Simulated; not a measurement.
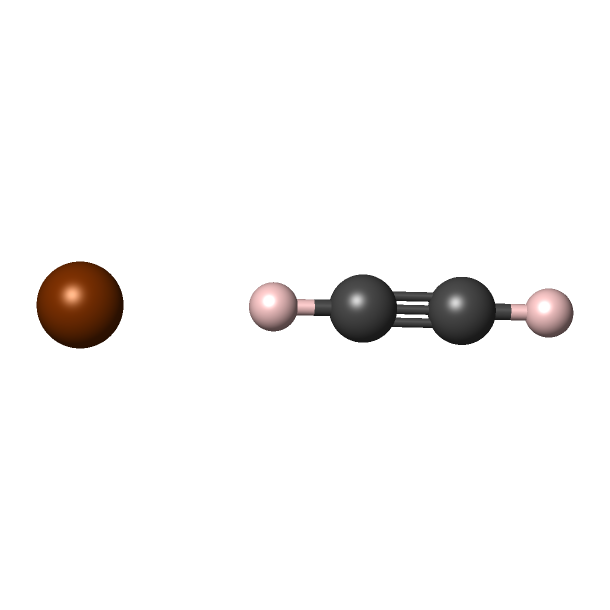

Rendered structure (ball-and-stick style). Multiple sticks mark multiple bonds (one Kekulé form). Colours: bromine brown, carbon dark grey, hydrogen pink.

Charge −1, singlet. Computed geometry: PBE-D4/def2-SVPD optimisation. No frequency run is at hand to confirm it as a minimum.

> Count the atoms of each element.

C2H2Br(-), 5 atoms: 2 carbon, 2 hydrogen and 1 bromine. Judged by distances it falls into 2 fragments: Br, C2H2.

> How many atoms are distinct by symmetry?

5: 1 Br, 1 C, 1 C, 1 H, 1 H.

The run behind this (5 atoms in its input) took 11 s (wall time) on 2 threads (processor not recorded). The program was a development build.
